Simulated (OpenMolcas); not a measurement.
# A workflow on SnSiH4ClF (SMILES [F][SnH]([SiH3])[Cl]), part 2 of 3

OpenMolcas 26.06.

## (5) The energy along one coordinate at SC-NEVPT2(2,2)/ANO-R1 (sfX2C, RICD fitting, pt2 variant SC-NEVPT2) (run 4)

step4.inp reads:

```
* ClFH4SiSn NEVPT2
>>> COPY $CurrDir/step2.RasOrb $Project.RasOrb
>>> ForEach K in (1, 2, 3, 4, 5, 6, 7, 8, 9)
&gateway
coord=$CurrDir/point$K.xyz
basis=ANO-R1
group=NoSym
ricd
&seward
&rasscf
fileorb=$Project.RasOrb
spin=1
nactel=2 0 0
inactive=46
ras2=2
orblisting=Nothing
orbappear=Compact
&caspt2
sc-nevpt2
frozen=29
>>> EndDo
```

On the command line:

```sh
export MOLCAS_MEM=1860
pymolcas step4.inp > step4.log
```

Output:

```text
--- Start Module: gateway ---

                                              &GATEWAY

                       available to each process: 1.9 GB of memory, 1 thread

++    Symmetry information:
      ---------------------

                    Character Table for C1

                             E
                    a        1  x, y, xy, Rz, z, xz, Ry, yz, Rx, I
--

++    Basis set information:
      ----------------------

      Basis set label: F.ANO-R...3S2P1D.

      Electronic valence basis set:
      ------------------
      Associated Effective Charge   9.000000 au
      Associated Actual Charge      9.000000 au
      Nuclear Model: Finite nucleus - Gaussian distribution
        Gaussian exponent, Xi/bohr**(-2):  5.35469E+08

      Shell  nPrim  nBasis  Cartesian Spherical Contaminant
         s      13       3        X
         p       8       2        X
         d       4       1                 X

      Basis set label: SN.ANO-R...6S5P3D1F.

      Electronic valence basis set:
      ------------------
      Associated Effective Charge  50.000000 au
      Associated Actual Charge     50.000000 au
      Nuclear Model: Finite nucleus - Gaussian distribution
        Gaussian exponent, Xi/bohr**(-2):  1.90677E+08

      Shell  nPrim  nBasis  Cartesian Spherical Contaminant
         s      23       6        X
         p      18       5        X
         d      12       3                 X
         f       6       1                 X

      Basis set label: SI.ANO-R...4S3P1D.

      Electronic valence basis set:
      ------------------
      Associated Effective Charge  14.000000 au
      Associated Actual Charge     14.000000 au
      Nuclear Model: Finite nucleus - Gaussian distribution
        Gaussian exponent, Xi/bohr**(-2):  4.34677E+08

      Shell  nPrim  nBasis  Cartesian Spherical Contaminant
         s      16       4        X
         p      11       3        X
         d       7       1                 X

      Basis set label: CL.ANO-R...4S3P1D.

      Electronic valence basis set:
      ------------------
      Associated Effective Charge  17.000000 au
      Associated Actual Charge     17.000000 au
      Nuclear Model: Finite nucleus - Gaussian distribution
        Gaussian exponent, Xi/bohr**(-2):  3.84638E+08

      Shell  nPrim  nBasis  Cartesian Spherical Contaminant
         s      17       4        X
         p      11       3        X
         d       7       1                 X

      Basis set label: H.ANO-R...2S1P.

      Electronic valence basis set:
      ------------------
      Associated Effective Charge   1.000000 au
      Associated Actual Charge      1.000000 au
      Nuclear Model: Finite nucleus - Gaussian distribution
        Gaussian exponent, Xi/bohr**(-2):  2.12482E+09

      Shell  nPrim  nBasis  Cartesian Spherical Contaminant
         s       7       2        X
         p       4       1        X
--

++    Molecular structure info:
      -------------------------

                    ************************************************
                    **** Cartesian Coordinates / bohr, angstrom ****
                    ************************************************

     Center  Label                x              y              z                     x              y              z
        1      F1              -4.032454       2.436176       0.349442             -2.133883       1.289169       0.184917
        2      SN2             -0.870376       1.560477      -1.210337             -0.460583       0.825769      -0.640483
        3      SI3              1.517293      -1.188318       1.981410              0.802917      -0.628831       1.048517
[... 4 lines of this table left out ...]
        8      H8              -0.140563      -3.348842       2.628263             -0.074383      -1.772131       1.390817

                    ***************************************
                    *    InterNuclear Distances / bohr    *
                    ***************************************

               1 F1            2 SN2           3 SI3           4 CL4           5 H5            6 H6
    1 F1       0.000000
    2 SN2      3.632975        0.000000
    3 SI3      6.826418        4.841910        0.000000
    4 CL4      6.345168        4.396318        7.499199        0.000000
    5 H5       5.416460        3.218089        7.188846        6.151103        0.000000
    6 H6       7.435596        6.135912        2.522785        9.621439        7.874841        0.000000
    7 H7       9.117347        6.297983        2.802815        8.075910        8.042396        4.377860
    8 H8       7.335276        6.274464        2.799066        7.864910        9.206348        4.392821

               7 H7            8 H8
    7 H7       0.000000
    8 H8       4.617878        0.000000

                    *******************************************
                    *    InterNuclear Distances / angstrom    *
                    *******************************************

               1 F1            2 SN2           3 SI3           4 CL4           5 H5            6 H6
    1 F1       0.000000
    2 SN2      1.922487        0.000000
    3 SI3      3.612385        2.562228        0.000000
    4 CL4      3.357718        2.326431        3.968405        0.000000
    5 H5       2.866267        1.702939        3.804173        3.255024        0.000000
    6 H6       3.934748        3.246985        1.335000        5.091446        4.167187        0.000000
    7 H7       4.824692        3.332749        1.483186        4.273588        4.255853        2.316664
    8 H8       3.881661        3.320303        1.481202        4.161931        4.871790        2.324581

[... 140 lines left out ...]
                                         RASSCF iterations: Energy and convergence statistics
[... 23 lines left out ...]
      conf/sym  11     Coeff  Weight
[... 24 lines left out ...]
      Final state energy(ies):
[... 109 lines left out ...]
      Spin density orbitals for root   1 are written to the SPDORB.1 file
[... 93 lines left out ...]
      Reference energy:       -7026.2550443668
[... 16 lines left out ...]
      Total energy:           -7027.0856590989
[... 312 lines left out ...]
      Convergence after 12 iterations
[... 16 lines left out ...]
      Natural orbitals and occupation numbers for root  1
[... 23 lines left out ...]
::    RASSCF root number  1 Total energy:  -7026.26548129
[... 118 lines left out ...]
 ###    WARNING: User changed nr of frozen orbitals.                         ###
[... 84 lines left out ...]
      Total energy:           -7027.0956580755
[... 15 lines left out ...]
      Reference weight:           0.81204
[... 316 lines left out ...]
      Note: transformation to natural orbitals
[... 12 lines left out ...]
      *                                                    Final results                                                     *
[... 20 lines left out ...]
      Von Neumann Entropy (Root   1) =  0.10499
[... 168 lines left out ...]
      Imaginary shift                            0.00
[... 40 lines left out ...]
      Reference weight:           0.81159
[... 27 lines left out ...]
::    SC-NEVPT2 Root  1     Total energy:  -7027.09025031
[... 305 lines left out ...]
      printout of CI-coefficients larger than  0.05 for root  1
[... 12 lines left out ...]
++    Final optimization conditions:
[... 46 lines left out ...]
      Dipole Moment (debye):
[... 157 lines left out ...]
 Compute H0 matrices for state    1
[... 29 lines left out ...]
  FINAL SC-NEVPT2 RESULT:
[... 235 lines left out ...]
      Nuclear repulsion energy =  604.28284178
[... 91 lines left out ...]
      energy=   -7026.207458
[... 15 lines left out ...]
      RASSCF energy for state  1                  -7026.20745758
[... 122 lines left out ...]
      Natural orbitals for root   1 are written to the RASORB.1 file
[... 92 lines left out ...]
  FINAL PC-NEVPT2 RESULT:
[... 15 lines left out ...]
      Reference energy:       -7026.2074575793
[... 302 lines left out ...]
                                         RASSCF iterations: Energy and convergence statistics
[... 23 lines left out ...]
      conf/sym  11     Coeff  Weight
[... 24 lines left out ...]
      Final state energy(ies):
[... 113 lines left out ...]
      Spin density orbitals for root   1 are written to the SPDORB.1 file
[... 93 lines left out ...]
      Reference energy:       -7026.1726446009
[... 16 lines left out ...]
      Total energy:           -7026.9990975123
[... 310 lines left out ...]
      Convergence after 10 iterations
[... 16 lines left out ...]
      Natural orbitals and occupation numbers for root  1
[... 23 lines left out ...]
::    RASSCF root number  1 Total energy:  -7026.14704299
[... 122 lines left out ...]
 ###    WARNING: User changed nr of frozen orbitals.                         ###
[... 84 lines left out ...]
      Total energy:           -7026.9724018952
[... 15 lines left out ...]
      Reference weight:           0.81027
[... 316 lines left out ...]
      Note: transformation to natural orbitals
[... 12 lines left out ...]
      *                                                    Final results                                                     *
[... 20 lines left out ...]
      Von Neumann Entropy (Root   1) =  0.92331
[... 165 lines left out ...]
      Imaginary shift                            0.00
[... 40 lines left out ...]
      Reference weight:           0.81032
[... 27 lines left out ...]
::    SC-NEVPT2 Root  1     Total energy:  -7026.95831809
[... 305 lines left out ...]
      printout of CI-coefficients larger than  0.05 for root  1
[... 12 lines left out ...]
++    Final optimization conditions:
[... 46 lines left out ...]
      Dipole Moment (debye):
[... 59 lines left out ...]
      NBO located      1.000 non-bonded electrons on atom SN2
      NBO located      1.000 non-bonded electrons on atom SN2
      NBO located      0.999 non-bonded electrons on atom SI3
      NBO located      1.000 non-bonded electrons on atom SI3
      NBO located      1.000 non-bonded electrons on atom SI3
      NBO located      1.000 non-bonded electrons on atom SI3
      NBO located      1.001 non-bonded electrons on atom SI3
      NBO located      0.999 non-bonded electrons on atom CL4
      NBO located      1.000 non-bonded electrons on atom CL4
      NBO located      1.000 non-bonded electrons on atom CL4
      NBO located      1.000 non-bonded electrons on atom CL4
      NBO located      1.000 non-bonded electrons on atom CL4
      The remaining   14.752 electrons are to be considered as diffuse
--

--

      Average orbitals are written to the RASORB file
      Natural orbitals for root   1 are written to the RASORB.1 file
      Spin density orbitals for root   1 are written to the SPDORB.1 file

--- Stop Module: rasscf /rc=_RC_ALL_IS_WELL_ ---
--- Module rasscf spent 3 seconds ---

--- Start Module: caspt2 ---

                                              &CASPT2

                       available to each process: 1.9 GB of memory, 1 thread

 ###############################################################################
 ###    WARNING: User changed nr of frozen orbitals.                         ###
 ###############################################################################

++    Wave function specifications:
      -----------------------------

      Number of closed shell electrons          34
      Number of electrons in active shells       2
      Max number of holes in RAS1 space          0
      Max number of electrons in RAS3 space      0
      Number of inactive orbitals               17
      Number of active orbitals                  2
      Number of secondary orbitals              65
      Spin quantum number                      0.0
      State symmetry                             1
      Number of CSFs                             3
      Number of CASSCF root(s) available         1
      NEVPT2 state passed to geometry opt.       1
      A file JOBMIX will be created
      This is a CASSCF or RASSCF reference function
--

++    Orbital specifications:
      -----------------------

      Symmetry species                           1
                                                 a
      Frozen orbitals                           29
      Inactive orbitals                         17
      Active orbitals                            2
      Secondary orbitals                        65
      Deleted orbitals                           0
      Number of basis functions                113
--

++    NEVPT2 specifications:
      ----------------------

      Type of calculation                        SS-NEVPT2
      Internal contraction for energies          partially and strongly contracted
                                                 (PC-NEVPT2 and SC-NEVPT2)
      Denominator threshold for SC-NEVPT2        1.00E-09
      Fock operator                              state-specific
      0th-order Hamiltonian                      DYALL
      IPEA shift                                 0.00
      Real shift                                 0.00
      Imaginary shift                            0.00
      The input orbitals will be transformed to quasi-canonical
--

--------------------------------------------------------------------------------
 Estimated memory requirements:
  POLY3 :                   250070
  RHS:                      934594
  SIGMA :                   906370
  PRPCTL:                        0
 Available workspace:    232484478

++ NEVPT2 computation for group   1

********************************************************************************
 Multi-State initialization phase begins for group   1
--------------------------------------------------------------------------------
********************************************************************************
 Compute H0 matrices for state    1
--------------------------------------------------------------------------------
--------------------------------------------------------------------------------
 H0 matrices have been computed.

********************************************************************************
  NEVPT2 EQUATION SOLUTION
--------------------------------------------------------------------------------

  Total nr of NEVPT2 parameters:
   Before reduction:      810891
   After  reduction:      799167

 Variance of |WF0>:       3.8342970099
-----------------------------------------------------------------------------------------------------------------------------

  FINAL PC-NEVPT2 RESULT:

      Reference energy:       -7026.1298853221
      E2 (Non-variational):      -0.8242269860
      E2 (Variational):          -0.8242269860
      Total energy:           -7026.9541123081
      Residual norm:              0.0000000000
      Reference weight:           0.81044

      Contributions to the PC-NEVPT2 correlation energy
      Active & Virtual Only:         -0.0000397995
      One Inactive Excited:          -0.0219551092
      Two Inactive Excited:          -0.8022320773

  FINAL SC-NEVPT2 RESULT:

      Reference energy:       -7026.1298853221
      E2 (Non-variational):      -0.8242170406
      E2 (Variational):          -0.8242170406
      Total energy:           -7026.9541023626
      Residual norm:              0.0000000000
      Reference weight:           0.81047

      Contributions to the SC-NEVPT2 correlation energy
      Active & Virtual only:         -0.0000398467
      One Inactive Excited:          -0.0219451928
      Two Inactive Excited:          -0.8022320011

   (Skip denominator check etc. with SC-NEVPT2 wavefunction)

   (Skipping property calculation,
    use PROP keyword to activate)
--

  Total SC-NEVPT2 energies:
::    SC-NEVPT2 Root  1     Total energy:  -7026.95410236

  A NEW JOBIPH FILE NAMED 'JOBMIX' IS PREPARED.
********************************************************************************
--- Stop Module: caspt2 /rc=_RC_ALL_IS_WELL_ ---
--- Module caspt2 spent 1 second ---

>>> END FOREACH

.##################.
.# Happy landing! #.
.##################.

    Timing: Wall=141.95 User=132.22 System=9.59
```

It took 2.4 min on 1 thread of Intel Xeon 6975P-C (Granite Rapids), shared host; peak memory 0.27 GiB.

The scan, from its lowest point:

```csv
H6–Si3 (Å),energy (kJ/mol)
1.335,26.2
1.483,0.0
1.632,14.1
1.854,69.3
2.151,158.6
2.522,253.5
2.967,323.6
3.560,360.5
4.450,371.6
```

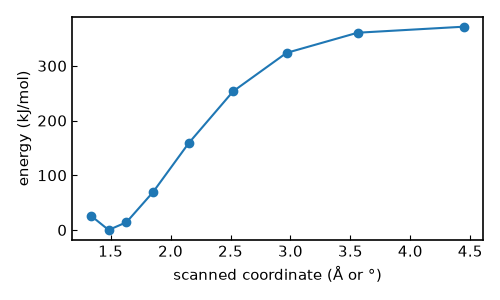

Energy along the scan.

(Continued in part 3 of 3.)
